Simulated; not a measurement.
# NbGe2N4 monolayer in a perpendicular field

Wanted: the out-of-plane response of the NbGe2N4 monolayer. A positive field points along +c.

Method: plane-wave DFT, PBE-D3(BJ), built-in PAW (set soft_1); PAW set soft_1.

## 1. Set-up

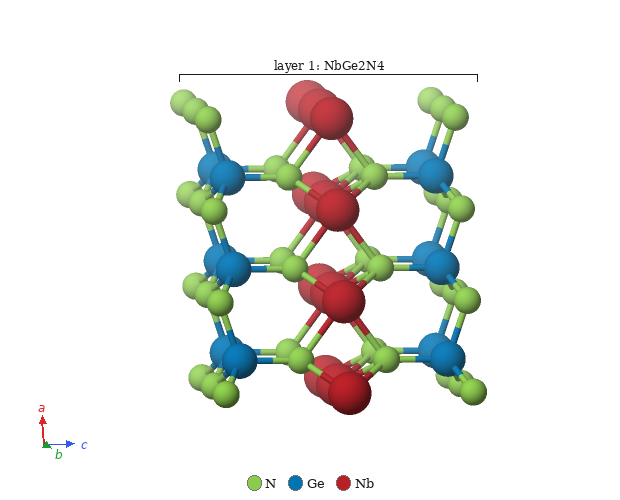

The starting structure, seen from the side, with the c axis across the page (nitrogen green, germanium blue, niobium red). 3×2×1 cells are drawn. Bonds to atoms that aren't drawn are left out. Some periodic images of atoms are drawn too.

The cell holds 7 atoms: 4 N, 2 Ge and 1 Nb. Its edges and angles: a = 3.020 Å, b = 3.020 Å, c = 45.826 Å, α = 90.0°, β = 90.0°, γ = 120.0°. Vacuum lies along c.

As a file:

```xyz
7
Lattice="3.0200 0.0000 0.0000 -1.5100 2.6154 0.0000 0.0000 0.0000 45.8257" Properties=species:S:1:pos:R:3
N     0.0000    0.0000   19.2000
Ge    0.0000    1.7436   19.7878
N     0.0000    1.7436   21.6278
Nb    0.0000    0.0000   22.9128
N     0.0000    1.7436   24.1979
Ge    0.0000    1.7436   26.0379
N     0.0000    0.0000   26.6257
```

## 2. Relaxing the slab

The starting cell is a guess, so the in-plane lattice and the atoms are relaxed first, with the slab cut off from its images along the normal.

Contents of input.yaml:

```yaml
crystal:
  lattice:
    - [3.02, 0.0, 0.0]
    - [-1.51, 2.6153967194, 0.0]
    - [0.0, 0.0, 45.8256820729]
  atoms:
    - { symbol: "N", position: [0.0, 0.0, 0.4189790338] }
    - { symbol: Ge, position: [0.3333333333, 0.6666666667, 0.4318051195] }
    - { symbol: "N", position: [0.3333333333, 0.6666666667, 0.471957277] }
    - { symbol: Nb, position: [0.0, 0.0, 0.5], spin: 1.0 }
    - { symbol: "N", position: [0.3333333333, 0.6666666667, 0.528042723] }
    - { symbol: Ge, position: [0.3333333333, 0.6666666667, 0.5681948805] }
    - { symbol: "N", position: [0.0, 0.0, 0.5810209662] }
  periodic: [true, true, false]
magnetization:
  spin_polarized: true
kpoints:
  mp_grid: { grid: [12, 12, 1] }
hamiltonian:
  xc: pbe
  dispersion: d3bj
  pseudopotentials: { kind: paw, paw: { folder: soft_1 } }
scf:
  occupations: { method: fermi_dirac, width: 0.05 }
  convergence: { dr2_threshold: 1.0e-09 }
relax:
  f_tol: 0.004
  max_steps: 90
  cell: {}
output:
  write_potential: true
  write_density: true
  volumetric_format: npy
```

Command:

```console
$ dft run input.yaml --threads 4 --pin off --max-ram 6144MiB --backend cpu --events-out ev --progress --plain --runs-dir out
```

Numbers of over 12 decimals in the logs are rounded to 6 here.

Log:

```text
Warning: relax.cell: scf.convergence.dr2_threshold = 1e-9 eV is looser than the 2.30525231843e-10 eV advised for a relaxation that steers and ends on the stress (1e-10 eV for each atom of the cell: 7, times the square of relax.cell.stress_2d_tol = 0.05 N/m over 17.4 Å (the atoms' height at the walk's start and 5 Å past either face), 2.869e-2 GPa, over a crystal's default 0.05). What an SCF threshold leaves in a stress goes as its square root, and in the free energy as the threshold itself, and one threshold admits the most on a small cell: [figures from the program's tests cut] Set scf.convergence.dr2_threshold to 2.30525231843e-10 eV or tighter. [rest of the remark cut]
Engine: dft, aarch64-unknown-linux-gnu
Pseudopotentials: kind: paw
Pseudopotential: N, paw, valence charge 5, recommended cutoff 420 eV (normal), soft_1/N.paw
Pseudopotential: Ge, paw, valence charge 14, recommended cutoff 420 eV (normal), soft_1/Ge.paw
Pseudopotential: Nb, paw, valence charge 13, recommended cutoff 420 eV (normal), soft_1/Nb.paw
Functional definition: PBE
  parameter kappa = 0.804
  parameter beta = 0.066725
  exchange = pbe_x(kappa = kappa, mu = beta*pi^2/3)
  correlation = pbe_c(beta = beta)
Crystal: 7 atoms, lattice volume = 361.954 Å³
Basis set: ecut = 420 eV, 6933 PW (Γ), exchange–correlation on 48×48×640 points (8 copies of the dense FFT grid, shifted against one another)
Bands: 38, of which v1, the nominal top of the filled ones, is band 31 counted from 1 (30 counted from 0)
Symmetry: 12 space group operations
Space group: P-6m2 (ITA 187), of the structure as read, at distance tolerance 7.1e-5 Å
Magnetic group: BNS 187.209 (UNI 1439), of the structure as read, at distance tolerance 7.1e-5 Å
k-points: 19 of 144 (time reversal used)
Non-local potential: N, projectors of the file, l = 0: 2, l = 1: 2, l = 2: 1
Non-local potential: Ge, projectors of the file, l = 0: 2, l = 1: 2, l = 2: 3, l = 3: 1
Non-local potential: Nb, projectors of the file, l = 0: 3, l = 1: 2, l = 2: 2, l = 3: 1
PAW form: soft (Blöchl's): semilocal exchange-correlation on the pseudo side does not see the compensation charge
PAW one-centre angular grid: N, 110 points (default); XC on 64 Gauss nodes
PAW one-centre angular grid: Ge, 590 points (default); XC on 64 Gauss nodes
PAW one-centre angular grid: Nb, 590 points (default); XC on 64 Gauss nodes
Initial density: superposition of atomic densities (neutral atoms: chi_scale 0, normalization atom)
Starting moments: Σ|m| = 1 μB on 1 of 7 sites
Initial wavefunctions: pseudopotential atomic-orbital guess
Functional: x = pbe(κ = 0.804, μ = 0.219515), c = pbe(β = 0.066725)
SCF iter   1: F=—  HF=-14689.469090 eV  |F-HF|=—  |Δ(HF+E_count)|=         —  Δρ=4.35e-2 (↑4.35e-2 ↓4.33e-2)  dr2=3.16e1  dr2_m=3.88e-2  M=0.888 μB ∫|m|=0.921 μB  β_m=0.30  ethr=3.10e-3  ⟨swp⟩=15.1  Hψ=10156  notcnv=0  defer=1
Mixer restart at iter 1: flushing history
preconditioner: auto → Resta (q_TF=auto, 2.028 Å⁻¹)  ε∞=1.6  [insulator: Δε(μ)=0.128 eV  Ē_g=19.389 eV  σ=0.050 eV  W_gap=0.55  n_scr=28 (ndim 8)  ℏωp=15.0 eV  f_vac=0.759  D(μ)=1.42/eV (n_scr^D=12)  ε∞_Penn≈1.6  vacuum switching on, ρ_ref=2.7e-2 e/Å³]
spin=Collinear: Resta preconditioning applied to the charge; magnetization (m = ρ↑ − ρ↓) channel mixes plain (no charge-response kernel on spin).
SCF iter   2: F=—  HF=-14682.464216 eV  |F-HF|=—  |Δ(HF+E_count)|=    7.00e0  Δρ=1.41e-2 (↑1.40e-2 ↓1.41e-2)  dr2=2.65e0  dr2_m=1.57e-2  M=0.766 μB ∫|m|=0.816 μB  β_m=0.34  ethr=3.10e-3  ⟨swp⟩=4.9  Hψ=4518  notcnv=0  defer=61
preconditioner: auto → LDOS  [metal: Δε(μ)=0.072 eV  Ē_g=17.825 eV  σ=0.050 eV  W_gap=0.34  n_scr=28 (ndim 8)  ℏωp=14.2 eV  f_vac=0.763  D(μ)=2.04/eV (n_scr^D=14)]
spin=Collinear: LDOS preconditioning applied to the charge; magnetization (m = ρ↑ − ρ↓) channel mixes plain (no charge-response kernel on spin).
SCF iter   3: F=—  HF=-14681.897826 eV  |F-HF|=—  |Δ(HF+E_count)|=   5.66e-1  Δρ=7.81e-3 (↑7.69e-3 ↓7.81e-3)  dr2=5.73e-1  dr2_m=6.00e-3  M=0.746 μB ∫|m|=0.793 μB  β_m=0.58  ethr=3.10e-3  ⟨swp⟩=3.1  Hψ=3131  notcnv=0  defer=61
SCF iter   4: F=—  HF=-14681.861765 eV  |F-HF|=—  |Δ(HF+E_count)|=   3.61e-2  Δρ=1.57e-3 (↑1.57e-3 ↓1.52e-3)  dr2=1.77e-2  dr2_m=6.05e-4  M=0.772 μB ∫|m|=0.803 μB  β_m=0.63  ethr=9.39e-4  ⟨swp⟩=5.1  Hψ=3645  notcnv=0  defer=62
SCF iter   5: F=—  HF=-14681.863134 eV  |F-HF|=—  |Δ(HF+E_count)|=         —  Δρ=5.29e-4 (↑5.29e-4 ↓4.44e-4)  dr2=1.75e-3  dr2_m=1.25e-4  M=0.775 μB ∫|m|=0.800 μB  β_m=0.63  ethr=2.90e-5  ⟨swp⟩=3.5  Hψ=3999  notcnv=0  defer=62
SCF iter   6: F=—  HF=-14681.863985 eV  |F-HF|=—  |Δ(HF+E_count)|=   8.51e-4  Δρ=2.06e-4 (↑2.06e-4 ↓1.78e-4)  dr2=2.67e-4  dr2_m=3.45e-5  M=0.781 μB ∫|m|=0.805 μB  β_m=0.64  ethr=2.87e-6  ⟨swp⟩=3.3  Hψ=3320  notcnv=0  defer=62
SCF iter   7: F=—  HF=-14681.864261 eV  |F-HF|=—  |Δ(HF+E_count)|=   2.77e-4  Δρ=1.06e-4 (↑1.06e-4 ↓1.02e-4)  dr2=6.59e-5  dr2_m=1.30e-5  M=0.784 μB ∫|m|=0.807 μB  β_m=0.75  ethr=4.37e-7  ⟨swp⟩=3.3  Hψ=3224  notcnv=0  defer=62
SCF iter   8: F=—  HF=-14681.864363 eV  |F-HF|=—  |Δ(HF+E_count)|=   1.02e-4  Δρ=3.67e-5 (↑3.60e-5 ↓3.67e-5)  dr2=9.68e-6  dr2_m=1.76e-6  M=0.787 μB ∫|m|=0.809 μB  β_m=0.82  ethr=1.08e-7  ⟨swp⟩=3.1  Hψ=3175  notcnv=0  defer=62
SCF iter   9: F=—  HF=-14681.864386 eV  |F-HF|=—  |Δ(HF+E_count)|=   2.24e-5  Δρ=8.87e-6 (↑8.87e-6 ↓8.75e-6)  dr2=1.84e-6  dr2_m=7.95e-8  M=0.788 μB ∫|m|=0.810 μB  β_m=0.73  ethr=1.59e-8  ⟨swp⟩=3.8  Hψ=3616  notcnv=0  defer=62
SCF iter  10: F=—  HF=-14681.864387 eV  |F-HF|=—  |Δ(HF+E_count)|=   1.10e-6  Δρ=3.03e-6 (↑2.54e-6 ↓3.03e-6)  dr2=2.02e-8  dr2_m=1.32e-8  M=0.788 μB ∫|m|=0.811 μB  β_m=0.78  ethr=3.02e-9  ⟨swp⟩=3.7  Hψ=3299  notcnv=0  defer=62
SCF iter  11: F=—  HF=-14681.864387 eV  |F-HF|=—  |Δ(HF+E_count)|=   5.00e-7  Δρ=1.01e-6 (↑7.20e-7 ↓1.01e-6)  dr2=2.67e-9  dr2_m=1.50e-9  M=0.788 μB ∫|m|=0.811 μB  β_m=0.77  ethr=3.31e-11  ⟨swp⟩=3.9  Hψ=3907  notcnv=0  defer=62
SCF iter  12: F=—  HF=-14681.864387 eV  |F-HF|=—  |Δ(HF+E_count)|=   4.93e-8  Δρ=5.19e-7 (↑5.19e-7 ↓4.40e-7)  dr2=1.16e-9  dr2_m=4.84e-10  M=0.788 μB ∫|m|=0.811 μB  β_m=0.81  ethr=4.38e-12  ⟨swp⟩=3.3  Hψ=3294  notcnv=0  defer=62
SCF iter  13: F=-14681.864387 eV  HF=-14681.864387 eV  |F-HF|=1.08e-8  |Δ(HF+E_count)|=   1.95e-8  Δρ=2.91e-7 (↑1.99e-7 ↓2.91e-7)  dr2=2.39e-10  dr2_m=1.58e-10  M=0.788 μB ∫|m|=0.810 μB  ethr=1.64e-12  ⟨swp⟩=12.1  Hψ=10816  notcnv=0
SCF 1 converged in 13 iterations: F = -14681.864387 eV  dr2 = 2.39e-10
[...]
relax step   4: F+E_penalty+E_count = -14682.02076166 eV  Δ(F+E_penalty+E_count) = -4.332e-3 eV  max|allowed force component| = 5.943e-2 eV/Å  Δτ_max = 0.0187 Å  P = +0.467 N/m  Ω = 371.137 Å³  energy of the carried Pulay correction = -4.111e-3 eV  fix = [c, alpha, beta]  reactions: c +0.000 N/m  (8 SCF iters, accepted)
[...]
relax step   5: F+E_penalty+E_count = -14682.02095495 eV  Δ(F+E_penalty+E_count) = -1.933e-4 eV  max|allowed force component| = 2.458e-2 eV/Å  Δτ_max = 0.0040 Å  P = -0.109 N/m  Ω = 371.676 Å³  energy of the carried Pulay correction = -4.350e-3 eV  fix = [c, alpha, beta]  reactions: c -0.000 N/m  (8 SCF iters, accepted)
[...]
relax step   6: F+E_penalty+E_count = -14682.02102548 eV  Δ(F+E_penalty+E_count) = -7.053e-5 eV  max|allowed force component| = 5.656e-4 eV/Å  Δτ_max = 0.0007 Å  P = +0.001 N/m  Ω = 371.579 Å³  energy of the carried Pulay correction = -4.306e-3 eV  fix = [c, alpha, beta]  reactions: c +0.000 N/m  (6 SCF iters, accepted)
[...]
relax step   7: F+E_penalty+E_count = -14682.02596094 eV  Δ(F+E_penalty+E_count) = -4.935e-3 eV  max|allowed force component| = 7.970e-4 eV/Å  Δτ_max = 0.0000 Å  P = +0.111 N/m  Ω = 371.579 Å³  fix = [c, alpha, beta]  reactions: c +0.000 N/m  stress off target by 1.11e-1 N/m on what of the cell is left free  SCF on the basis re-selected at this cell (its energy is not comparable with the rows above)  (7 SCF iters)
[...]
relax step   8: F+E_penalty+E_count = -14682.02591506 eV  Δ(F+E_penalty+E_count) = +4.587e-5 eV  max|allowed force component| = 8.228e-4 eV/Å  Δτ_max = 0.0003 Å  P = +0.010 N/m  Ω = 371.708 Å³  energy of the carried Pulay correction = -5.640e-5 eV  fix = [c, alpha, beta]  reactions: c +0.000 N/m  (6 SCF iters, accepted)
iter 1 solved again at ethr=7.55e-8 eV; its pass at ethr=3.10e-3 eV (dr2=4.61e-5 eV) is discarded
SCF iter   1: F=—  HF=-14682.025819 eV  |F-HF|=—  |Δ(HF+E_count)|=         —  Δρ=4.72e-6 (↑4.72e-6 ↓4.55e-6)  dr2=1.23e-8  dr2_m=8.31e-11  M=0.741 μB ∫|m|=0.771 μB  β_m=0.65  ethr=7.55e-8  ⟨swp⟩=7.6  Hψ=17997  notcnv=0
spin=Collinear: LDOS preconditioning applied to the charge; magnetization (m = ρ↑ − ρ↓) channel mixes plain (no charge-response kernel on spin).
SCF iter   2: F=—  HF=-14682.025979 eV  |F-HF|=—  |Δ(HF+E_count)|=   1.59e-4  Δρ=1.73e-6 (↑1.73e-6 ↓1.66e-6)  dr2=5.44e-9  dr2_m=2.40e-11  M=0.741 μB ∫|m|=0.771 μB  β_m=0.44  ethr=2.02e-11  ⟨swp⟩=6.1  Hψ=5804  notcnv=0
SCF iter   3: F=—  HF=-14682.025987 eV  |F-HF|=—  |Δ(HF+E_count)|=   8.26e-6  Δρ=1.33e-6 (↑1.33e-6 ↓1.28e-6)  dr2=9.67e-10  dr2_m=1.25e-11  M=0.741 μB ∫|m|=0.771 μB  β_m=0.60  ethr=8.93e-12  ⟨swp⟩=2.9  Hψ=2751  notcnv=0
SCF iter   4: F=-14682.026010 eV  HF=-14682.026007 eV  |F-HF|=2.41e-6  |Δ(HF+E_count)|=   2.03e-5  Δρ=2.63e-7 (↑2.63e-7 ↓2.55e-7)  dr2=8.61e-11  dr2_m=1.91e-12  M=0.741 μB ∫|m|=0.771 μB  ethr=1.58e-12  ⟨swp⟩=15.7  Hψ=13579  notcnv=0
SCF 9 converged in 4 iterations: F = -14682.026010 eV  dr2 = 8.61e-11
relax step   9: F+E_penalty+E_count = -14682.02600959 eV  Δ(F+E_penalty+E_count) = -9.452e-5 eV  max|allowed force component| = 7.919e-4 eV/Å  Δτ_max = 0.0000 Å  P = +0.011 N/m  Ω = 371.708 Å³  fix = [c, alpha, beta]  reactions: c +0.000 N/m  stress off target by 1.08e-2 N/m on what of the cell is left free  SCF on the basis re-selected at this cell (its energy is not comparable with the rows above)  (4 SCF iters)
basis re-selected at this cell: Δ(F+E_penalty+E_count) = -9.452e-5 eV, ΔP = +0.001 N/m vs the last step (what re-selecting the basis moved, of the pressure what is left beyond the Pulay correction that the steps carried, after the strain that the cell walked since its last selection, with what the two solves' SCF thresholds leave and, on support functions, any second-order correction that the steps lacked; it is no m [...]
WARN: The output density's exchange-correlation potential varies sharply where the density is thin. Do not read a vacuum level from v_tot or v_xc, or from such a field of the output density. On a cell that repeats whose density bears no net charge and no dipole along the vacuum's axis use v_es (v_loc + v_h of the components); under efield.dipole_correction with no amplitude use v_es + v_field, which holds any externa [...]
SCF converged after 4 iterations
Magnetization: 0.7413 μB (30.8706 up, 30.1294 down)
Absolute magnetization: 0.7701 μB (∫|ρ↑−ρ↓|, with the PAW one-centre terms)
Spin contamination: 0.0035 ħ² per cell (⟨S²⟩ above its minimum at these occupations)
Per-site moments (μB) at R_I (Å): [(0.00581162, 0.771513), (0.00311215, 0.771513), (0.000201693, 0.773092), (0.316111, 0.885028), (0.000201693, 0.773092), (0.00311215, 0.771513), (0.00581162, 0.771513)]
Free energy (F): -14682.026010 eV
Harris-Foulkes:  -14682.026007 eV  (|F-HF|=2.41e-6)
Internal energy: -14682.009964 eV  (E = F + TS)
E sigma→0 (E₀):  -14682.017987 eV
Entropy (-TS):   -0.016045 eV (-2.292 meV/atom)
Fermi energy:    -5.573722 eV
--- Per-component energies (eV) ---
  E_band       = -1383.489376
  E_kinetic    = 1073.691216
  E_local      = -353805.338283  (includes V_loc(G=0)·N_el)
  E_nonlocal   = 678.305035
  E_hartree    = 176049.987705
  E_xc         = -545.346834
  E_vxc        = -630.787462  (∫ρ·V_xc dr)
  E_paw        = -7631.118945  (= ΣΔE_a)
  E_vpaw       = -799.340233  (= ΣTr[D̂ρ^β])
  E_aug_tail   = 0.003530  (compensation charges beyond the density's cutoff)
  E_ewald      = 169499.530468
  E_disp       = -1.723856  (pairwise vdW)
  E_smearing   = -0.016045  (= −TS)
  E_closure    = 0.000000  (closes the sum)
  Σ components = -14682.026010   (vs F -14682.026010, Δ=0.00e0)
--- Forces (eV/Å), atoms counted from 1 ---
  atom   1  N      0.00000000    -0.00000000     0.00048205
  atom   2  Ge     0.00000000     0.00000000    -0.00079192
  atom   3  N      0.00000000    -0.00000000    -0.00005554
  atom   4  Nb    -0.00000000    -0.00000000    -0.00000000
  atom   5  N      0.00000000    -0.00000000     0.00005554
  atom   6  Ge     0.00000000     0.00000000     0.00079192
  atom   7  N      0.00000000    -0.00000000    -0.00048205
  max |Σ_I F_I| component: 1.34e-15 eV/Å
--- 2D stress c σ (N/m, compression-positive) ---
        0.010806      -0.000000       0.000000
        0.000000       0.010806      -0.000000
        0.000000      -0.000000       0.000000
  P = ½ c Tr σ = 0.0108 N/m
--- Band table (eV; the first three rows and the last of 38) ---
  k-point 0 ↑: bands = [... 27 lower, -7.8364, -7.8364, -7.2799, -5.4625, -3.7587, -3.3608, -2.1466, -2.1466, ... 3 higher]
  k-point 1 ↑: bands = [... 27 lower, -8.0104, -7.9515, -7.1281, -5.2707, -3.4955, -3.4320, -2.1648, -1.9910, ... 3 higher]
  k-point 2 ↑: bands = [... 27 lower, -8.2451, -8.2243, -7.1575, -5.4669, -3.3806, -2.9896, -2.2031, -1.6487, ... 3 higher]
  k-point 18 ↓: bands = [... 27 lower, -9.0020, -7.6422, -7.0260, -5.0391, -3.0493, -1.4145, -1.3997, -0.6586, ... 3 higher]
  the weakly bound empty levels are not read free of the cell's end (no_gap_told)
--- Relaxed structure (7 steps of the walk, 7 accepted, 2 SCFs on fresh bases) ---
  F+E_penalty+E_count = -14682.02600959 eV   max|allowed force component| = 7.919e-4 eV/Å   (the final SCF, on the basis selected at the relaxed cell)
  cell:  # Å, volume = 371.7078 Å³
    - [3.060420, 0.0, 0]
    - [-1.530210, 2.650402, 0]
    - [0, 0, 45.8256820729]
  atoms:
    - { symbol: N, position: [1.0603143754647398e-17, -5.129807328980583e-17, 0.419162] }
    - { symbol: Ge, position: [0.333333, 0.666667, 0.432544] }
    - { symbol: N, position: [0.333333, 0.666667, 0.473442] }
    - { symbol: Nb, position: [1.0573552618555e-17, -5.135725556199063e-17, 0.5] }
    - { symbol: N, position: [0.333333, 0.666667, 0.526558] }
    - { symbol: Ge, position: [0.333333, 0.666667, 0.567456] }
    - { symbol: N, position: [1.0543961482462619e-17, -5.141643783417539e-17, 0.580838] }
```

It took 2.6 min on 4 threads of Arm Neoverse V1, shared host; peak memory 0.92 GiB.

Step by step:

```
step  energy less that of the first step (eV)  largest force component (eV/Å)  volume (Å³)
   1                                   0.0000                          1.7455       361.95
   2                                  -0.0946                          0.4559       373.14
   3                                  -0.1520                          0.1939       370.69
   4                                  -0.1564                          0.0594       371.14
   5                                  -0.1566                          0.0246       371.68
   6                                  -0.1566                          0.0006       371.58
  7*                                  -0.1616                          0.0008       371.58
   8                                  -0.1615                          0.0008       371.71
  9*                                  -0.1616                          0.0008       371.71
```

Relaxation steps marked * repeat the geometry before them on a plane-wave basis chosen anew for their cell, so energy and pressure can jump there.

The run keeps the 12 symmetry operations that it works with, so distortions that break them were not tested.

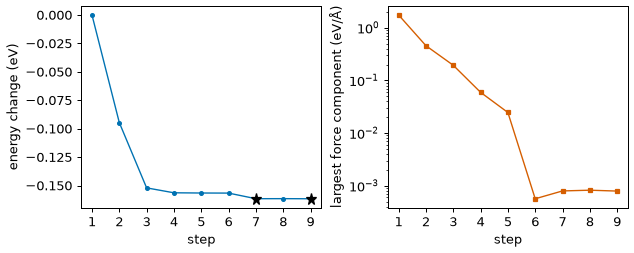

Energy and largest force along the relaxation. Stars mark steps on a basis chosen anew.

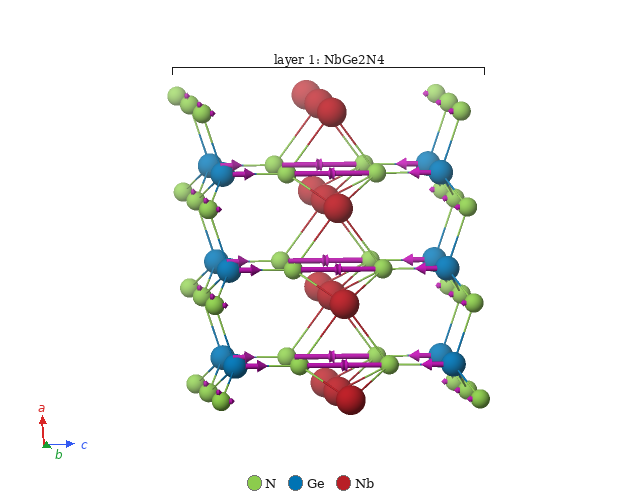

Displacements in the relaxation, exaggerated, measured against the changing cell; the longest in the cell stands for 0.07 Å. Bonds to atoms that aren't drawn are left out. 3×2×1 cells are drawn. Some periodic images of atoms are drawn too.

```
cell as run  before  after  change
      a (Å)   3.020  3.060  +1.3 %
      b (Å)   3.020  3.060  +1.3 %
```

The atoms that moved most (Å, along periodic axes as changes of fractional coordinates times the final cell, across vacuum about the mean position):

```
atom     dx     dy      dz  length
  N3  0.000  0.000   0.068   0.068
  N5  0.000  0.000  -0.068   0.068
 Ge2  0.000  0.000   0.034   0.034
 Ge6  0.000  0.000  -0.034   0.034
  N1  0.000  0.000   0.008   0.008
  N7  0.000  0.000  -0.008   0.008
```

The relaxed structure:

```cif
data_structure
_symmetry_space_group_name_H-M 'P 1'
_symmetry_Int_Tables_number 1
_cell_length_a 3.0604
_cell_length_b 3.0604
_cell_length_c 45.8257
_cell_angle_alpha 90.000
_cell_angle_beta 90.000
_cell_angle_gamma 120.000
_cell_volume 371.71
loop_
_atom_site_label
_atom_site_type_symbol
_atom_site_fract_x
_atom_site_fract_y
_atom_site_fract_z
_atom_site_occupancy
N1 N 0.00000 0.00000 0.41916 1
Ge2 Ge 0.33333 0.66667 0.43254 1
N3 N 0.33333 0.66667 0.47344 1
Nb4 Nb 0.00000 0.00000 0.50000 1
N5 N 0.33333 0.66667 0.52656 1
Ge6 Ge 0.33333 0.66667 0.56746 1
N7 N 0.00000 0.00000 0.58084 1
```

This step gave:

```
energy at zero smearing : -14682.0180 eV
total moment            : 0.7413 μB
site moments            : 0.005812, 0.003112, 2.02e-4, 0.3161, 2.02e-4, 0.003112, 0.005812 μB
```

Site moment by atom:

```
atom  site moment (μB)
  N1             0.006
 Ge2             0.003
  N3             0.000
 Nb4             0.316
  N5             0.000
 Ge6             0.003
  N7             0.006
```

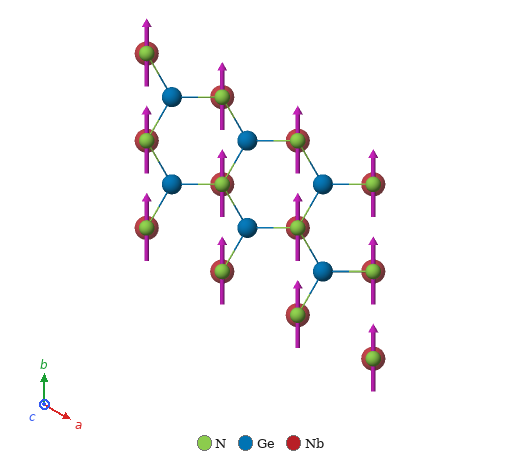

Site moment as arrows, the longest 0.316 μB. Up and down stand for the sign. Arrows give size and sign along the axis of quantisation, drawn up and down the page. Bonds to atoms that aren't drawn are left out. 3×2×1 cells are drawn. Some periodic images of atoms are drawn too.

The lattice constant a goes from 3.020 to 3.060 Å.

(Part 1 of 2 ends here.)

[Logs are printed without paths, hosts, clocks, repeated set-up lines and the standing remarks that a program may print on its own settings, such as how far it seeks lower states.]

[Hosts, paths, dates, database ids (printed as entryN), source tags and the programs' standing remarks are cut or masked in the printed files.]

[Maps of the electrostatic potential energy from the program leave out the sawtooth potential of an applied field or a dipole correction, so their vacuum need not be flat; planar profiles and work functions include it.]
